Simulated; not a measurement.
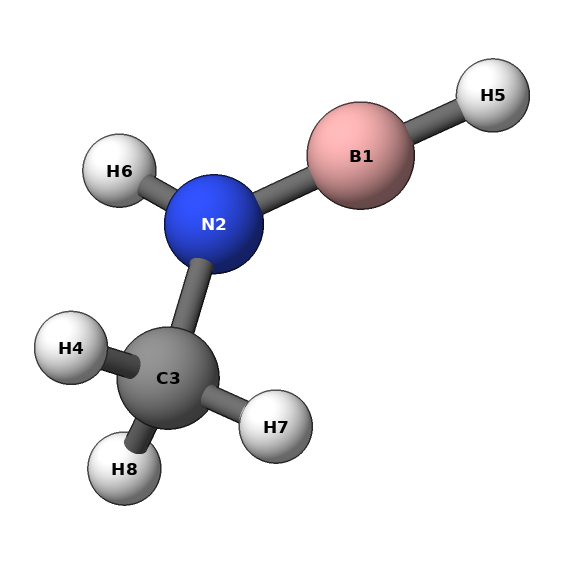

The questions are on Mulliken charges. State: charge +1, singlet. The geometry was computed by an optimisation with PBE0-D4/def2-TZVP. No frequency run is at hand to confirm it as a minimum. Level of theory: RKS PBE0-D4/def2-TZVP.

**Which atom carries the highest charge (most positive or least negative)?**

H6 (0.31 e).

**And the lowest?**

C3 (−0.28 e).

List the Mulliken charges.

```csv
atom,value (e)
B1,0.23
N2,−0.07
C3,−0.28
H4,0.20
H5,0.22
H6,0.31
H7,0.18
H8,0.20
```

Mulliken values depend strongly on the basis set and can even reverse the polarity of a bond.

Timing: the PBE0-D4/def2-TZVP run behind this (8 atoms in its input) took 15 s (wall time) on 2 threads of Arm Neoverse V1. The host was shared, and the program was a development build.
